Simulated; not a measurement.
```yaml
atoms:
  - { symbol: Si, position_ang: [-0.0687, 2.9827, -0.8741] }
  - { symbol: O, position_ang: [0.3552, 1.4396, -1.2692] }
  - { symbol: C, position_ang: [1.4792, 1.1632, -2.0759] }
  - { symbol: H, position_ang: [1.4620, -1.1288, -0.0194] }
  - { symbol: Si, position_ang: [0.1294, -1.2641, 0.6362] }
  - { symbol: Si, position_ang: [-1.5969, -0.9338, -0.9139] }
  - { symbol: Si, position_ang: [-0.0442, -3.4270, 1.5073] }
  - { symbol: Si, position_ang: [-0.0155, 0.2569, 2.4013] }
  - { symbol: H, position_ang: [-0.2563, 3.7890, -2.1123] }
  - { symbol: H, position_ang: [-1.3336, 2.8906, -0.1130] }
  - { symbol: H, position_ang: [0.9905, 3.6285, -0.0514] }
  - { symbol: H, position_ang: [1.4555, 1.7410, -3.0068] }
  - { symbol: H, position_ang: [1.4672, 0.1016, -2.3268] }
  - { symbol: H, position_ang: [2.4112, 1.3857, -1.5452] }
  - { symbol: H, position_ang: [-2.3195, 0.3424, -0.6795] }
  - { symbol: H, position_ang: [-2.5847, -2.0412, -0.7662] }
  - { symbol: H, position_ang: [-1.0788, -0.9733, -2.3066] }
  - { symbol: H, position_ang: [-0.0023, -4.4418, 0.4186] }
  - { symbol: H, position_ang: [1.0589, -3.7173, 2.4639] }
  - { symbol: H, position_ang: [-1.3396, -3.5676, 2.2269] }
  - { symbol: H, position_ang: [0.9735, -0.0723, 3.4642] }
  - { symbol: H, position_ang: [-1.3788, 0.1952, 2.9952] }
  - { symbol: H, position_ang: [0.2363, 1.6509, 1.9468] }
```

The reactant side of a reaction path; geometry: PBE0-D4/def2-TZVP.

Theory: RKS PBE0-D4/def2-TZVPP.

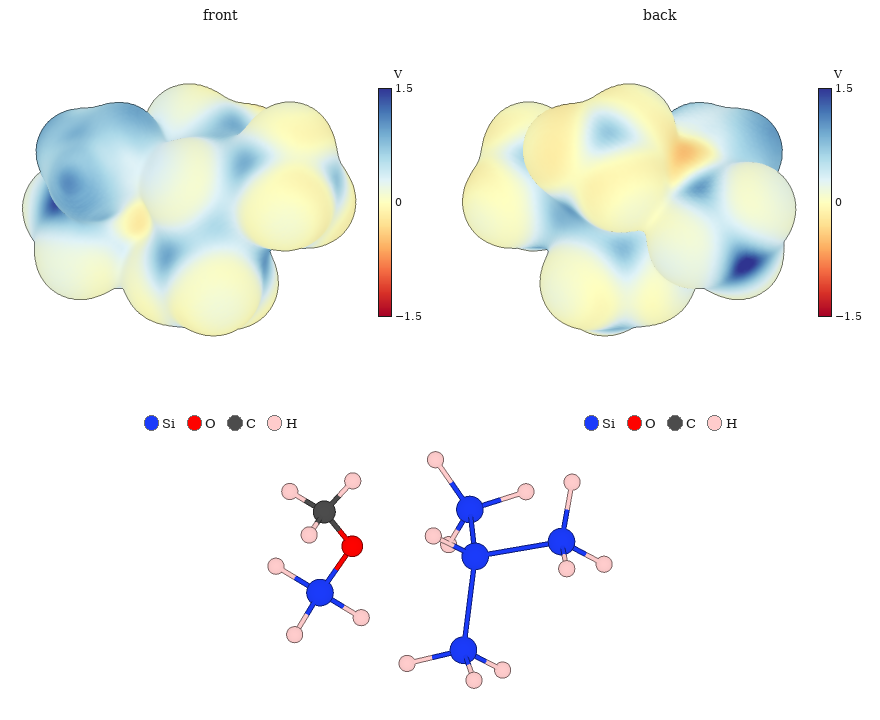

CH6OSi···H10Si4. The molecular electrostatic potential painted on the density surface at 0.002 e/bohr³, seen from the front and from behind; red is negative and blue positive. The bare structure is drawn below in the same view.

> Describe the electrostatic potential map.

The most negative region (about −0.4 V) lies over the gap between the two molecules, near O2, C3 and Si6, the most positive (about +1.3 V) over Si1.

Run time: the PBE0-D4/def2-TZVPP run behind this (23 atoms in its input) took 2.4 s (wall time) on one NVIDIA H100 GPU, with 4 threads of AMD EPYC 7R13. Command: `dft run in.yaml --threads 4 --pin off --events-out ev --progress --plain --max-ram 46080MiB --backend cuda --devices 0, --max-vram 37GiB`. The host and GPU were shared, and the program was a development build.
